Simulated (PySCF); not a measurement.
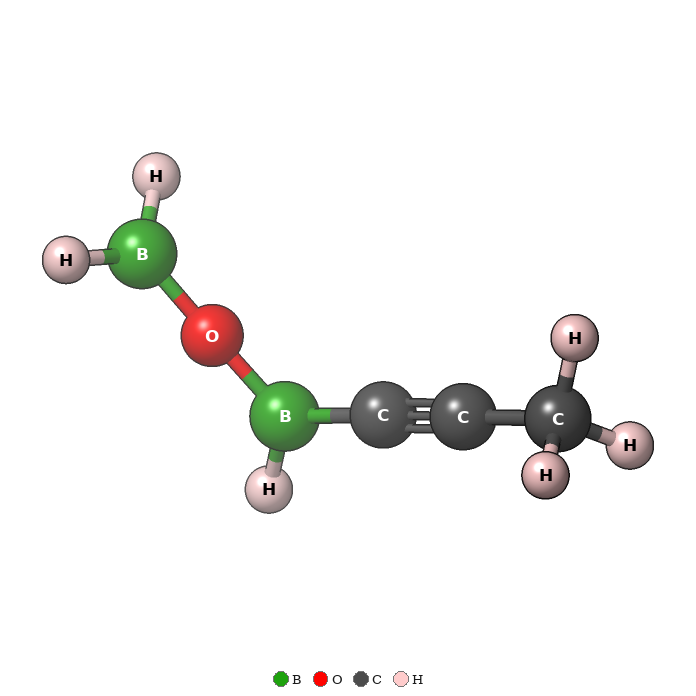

Orthographic view. Distant atoms are faded towards the background colour. Computed geometry: PBE0-D3(BJ)/def2-SVP optimisation. No frequency run is at hand to confirm it as a minimum.

Write the InChI string.

Answer. InChI=1S/C3H6B2O/c1-2-3-5-6-4/h5H,4H2,1H3

The PBE0-D3(BJ)/def2-SVP geometry optimisation behind this (12 atoms in its input) took 23 s on one thread of Arm Neoverse V2, with a peak memory of 0.46 GiB. The host was shared, so the time is rough.
